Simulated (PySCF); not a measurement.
The calculation's input:

```
{"job": {"kind": "nmr", "xc": "PBE0", "basis": "pcSseg-1"}, "charge": 0, "multiplicity": 1}
Si    -0.855900     1.855827    -0.806429
C     -0.589056    -0.005601    -1.063100
C     -1.622691    -0.897854    -0.337089
C     -0.741872    -1.495064     0.769827
Si     0.842139    -0.875922    -0.108596
Si     2.366363     0.313062     1.150438
Cl     4.015812     0.657102     0.025493
H     -1.019452     2.135700     0.624428
H      0.305171     2.583511    -1.325184
H     -2.065865     2.288178    -1.514156
H     -0.578508    -0.197724    -2.137755
H     -1.992268    -1.679051    -1.000848
H     -2.485710    -0.352075     0.045797
H     -0.877724    -2.564085     0.910444
H     -0.925114    -1.015840     1.729724
H      1.437827    -1.952644    -0.929571
H      2.845825    -0.418148     2.327005
H      1.932265     1.626945     1.627915
```

Launched as:

```sh
OMP_NUM_THREADS=1 python probes_run.py task.json out
```

Geometry: GFN2-xTB.

Method: PBE0/pcSseg-1, SCF density, gas phase, non-relativistic (PySCF 2.14.0).

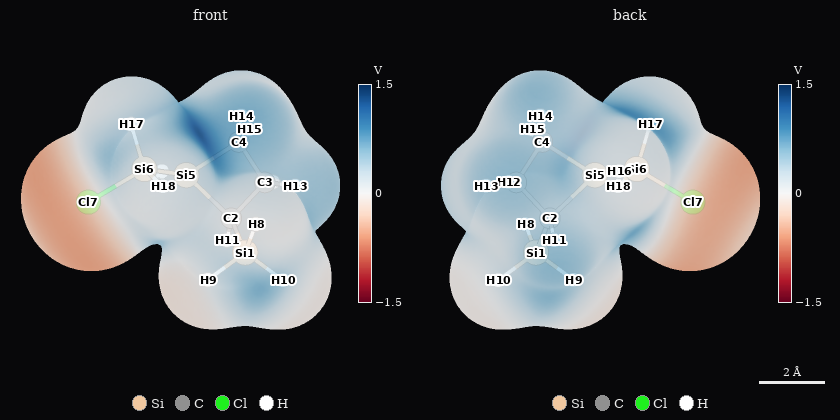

C$_{3}$H$_{11}$ClSi$_{3}$. The molecular electrostatic potential painted on the density surface at 0.001 e/bohr³, seen from the front and from behind; red is negative and blue positive.

**Where is the surface potential most negative and most positive?**

The most negative region (about −0.6 V) lies over Cl7, the most positive (about +1.1 V) over Si6.

**How polar is the molecule by this calculation?**

Its dipole moment is 2.07 D.

Run time: the PBE0/pcSseg-1 NMR shielding run behind this (18 atoms in its input) took 82 s (wall time) on one thread of Arm Neoverse N1, with a peak memory of 0.9 GiB. The host was shared with other jobs, which can slow a run.
